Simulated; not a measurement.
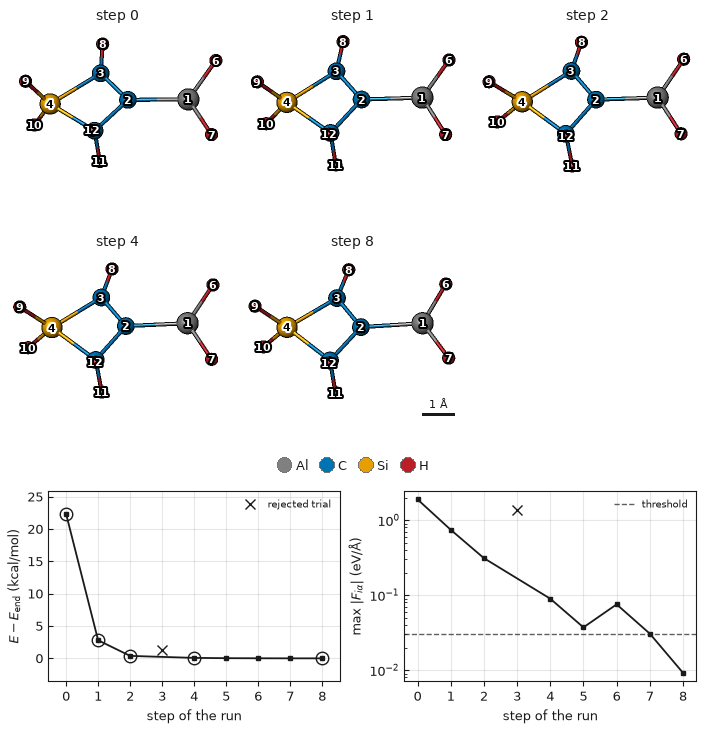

Frames of a relaxation of C₃H₇AlSi (coarse preliminary run), marked on the history of the run. The picture is a ball-and-stick view, seen at a tilt.

The start comes from a force field.

Theory: RKS PBE-D4/def2-SVP.

The input:
```yaml
crystal:
  periodic: [false, false, false]
  atoms:
    - {symbol: Al, position_ang: [-2.318000, -0.443100, 0.586700]}
    - {symbol: C, position_ang: [-0.470400, -0.043200, 0.211600]}
    - {symbol: C, position_ang: [0.510400, 0.541000, 0.959600]}
    - {symbol: Si, position_ang: [1.926300, 0.373000, -0.317600]}
    - {symbol: C, position_ang: [0.403000, -0.307100, -1.006800]}
    - {symbol: H, position_ang: [-2.999000, 0.024600, 1.982200]}
    - {symbol: H, position_ang: [-3.245100, -1.092600, -0.536700]}
    - {symbol: H, position_ang: [0.605100, 0.971800, 1.968400]}
    - {symbol: H, position_ang: [2.248700, 1.671400, -0.853700]}
    - {symbol: H, position_ang: [2.860300, -0.647100, 0.068200]}
    - {symbol: H, position_ang: [0.484600, -1.387100, -1.172200]}
    - {symbol: H, position_ang: [0.071000, 0.283300, -1.855600]}
basis:
  gaussian: {orbitals: def2-SVP}
hamiltonian: {xc: pbe, dispersion: d4}
relax: {f_tol: 0.03, max_steps: 200}
```

Command:
```bash
dft run in.yaml --threads 4 --pin off --events-out ev --progress --plain --max-ram 10444MiB
```

### What happens along the run?

H8 moves most after the best rigid fit: 0.35 Å. By element the largest moves are H 0.35 Å, C 0.14 Å, Si 0.11 Å, Al 0.07 Å. Among the contacts that change: Si4–C5 1.805 → 1.919 Å, Si4–H10 1.436 → 1.510 Å, Al1–C2 1.927 → 1.971 Å, C3–Si4 1.914 → 1.879 Å. Bond angles that change, for instance: H9–Si4–H10 126.5° → 107.4°, Si4–C3–H8 125.6° → 141.6°, C2–C5–Si4 96.5° → 85.5°. After 7 accepted moves (8 points after the start) the energy has fallen by 22.3 kcal/mol. Largest force component: 1.9 eV/Å at the start, 0.0092 eV/Å at the end. The line search rejected the trial step at point 3 of the run, counted from 0. From step 0 to 1: H8 moves most (0.19 Å), energy −19.5 kcal/mol. From step 1 to 2: H atoms move most (0.14 Å), energy −2.42 kcal/mol. From step 2 to 4: H atoms move most (0.03 Å), energy −0.31 kcal/mol. From step 4 to 8: H atoms move most (0.08 Å), energy −0.07 kcal/mol.

The run behind this (12 atoms in its input) took 13 s of wall time on 4 threads of Arm Neoverse V1. The host was shared, so the time is rough. The program was a development build.
